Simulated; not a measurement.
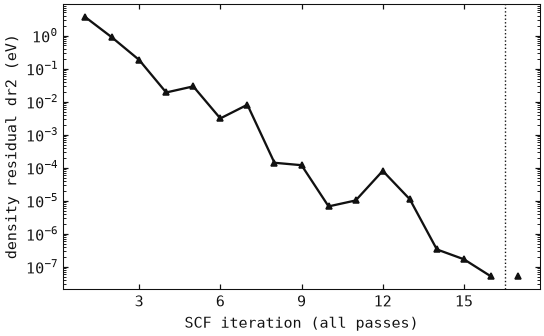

Convergence history. SCF iterations of a calculation: density residual dr2. EuZn (Pm-3m, 2 atoms in the cell); DFT PBE+U, scalar-relativistic, plane waves, PAW; cutoff 420 eV, 8×8×8 k-mesh, Gaussian smearing of 0.05 eV, non-collinear spins, U = 4 eV on Eu f. The dotted line parts a first SCF on fewer bands from the closing SCF on all bands, which starts from the first one's density.

It was still iterating, at step 17, when the time limit ended it. There are 2 passes, of 16 and 1 iterations. The program keeps the magnetisation out of the quasi-Newton mixer until iteration 10 and then restarts the mixer with it. The residual starts near 4 and ends near 5 × 10⁻⁸ eV.

Cost: a run of the PBE+U single point behind this was stopped at its time limit after 5.2 min of wall time on 4 threads of Intel Xeon Platinum 8259CL (Skylake/Cascade Lake). Shared host; development build.
